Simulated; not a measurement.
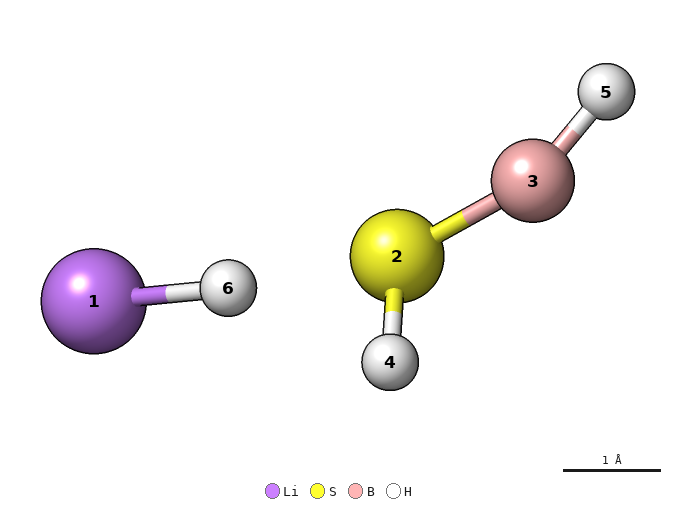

Atoms carry their numbers in the input. State: charge +1, singlet. The geometry was computed by an optimisation with PBE-D4/def2-SVP. No frequency run is at hand to confirm it as a minimum.

Give these bond angles: B3–S2–H4, S2–B3–H5.

```csv
angle,degrees
B3–S2–H4,103.0
S2–B3–H5,149.7
```

The calculation behind this (6 atoms in its input) took 11 s of wall time on 2 threads of AMD EPYC 9R45. The host was shared, so the time is rough. The program was a development build.
